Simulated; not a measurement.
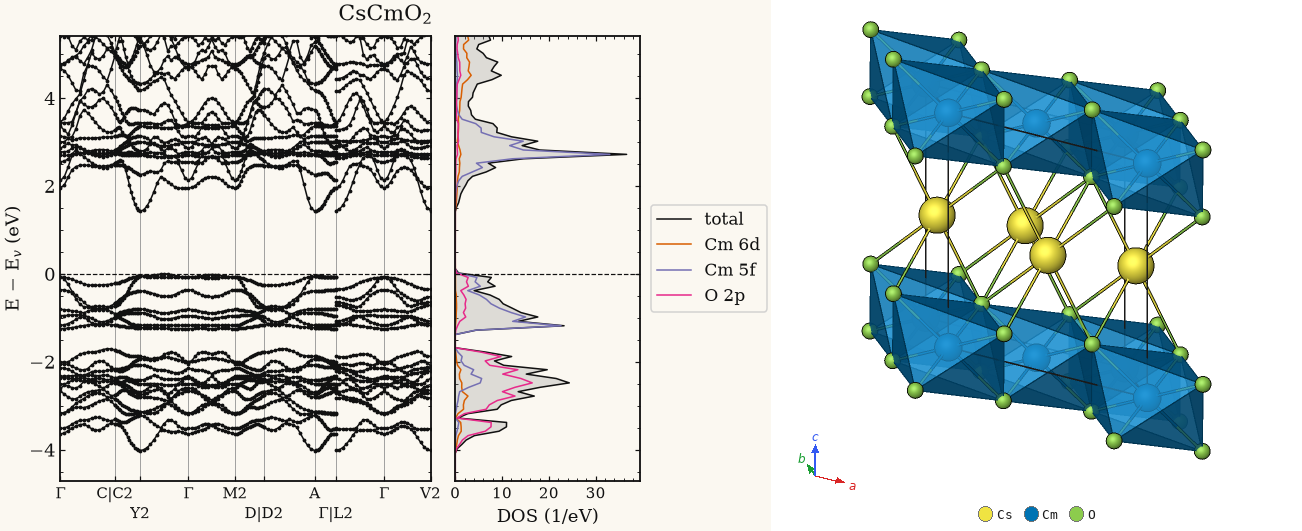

Write a caption that states what the plot shows.

Band structure and density of states of CsCmO2, space group C2/m, 8 atoms in the cell, NaFeO2 type, beside the structure. Method: DFT PBE, scalar-relativistic, plane waves, PAW, spin-polarised, 8×8×4 k mesh, 420 eV cutoff, Gaussian smearing of 0.05 eV. Energies are counted from the top of the valence band. The partial curves are projected on Löwdin-orthogonalised atomic shells.

The material is gapped. The gap along this path is 1.42 eV, from the valence-band top between Y2 and Γ to the conduction-band bottom at Y2; the smallest direct gap, at Y2, is only slightly larger at 1.48 eV. The top valence band spans 0.4 eV and the lowest conduction band 1.1 eV. The direct gaps are 2.02 eV at Γ, 1.48 eV at Y2 and 2.02 eV at M2. By projected weight, the top eV of the valence band is Cm 5f (75 %) and O 2p (20 %).

The run may have settled in a state above the lowest, so this need not be the ground state. The structure was built from a prototype or by substitution, so it need not be a known phase. Spin-orbit coupling is left out, which matters for Cm.

Cost: the run behind this (8 atoms in its input, 3 SCF iterations) took 5.7 min on 2 threads (processor not recorded). The program was a development build.
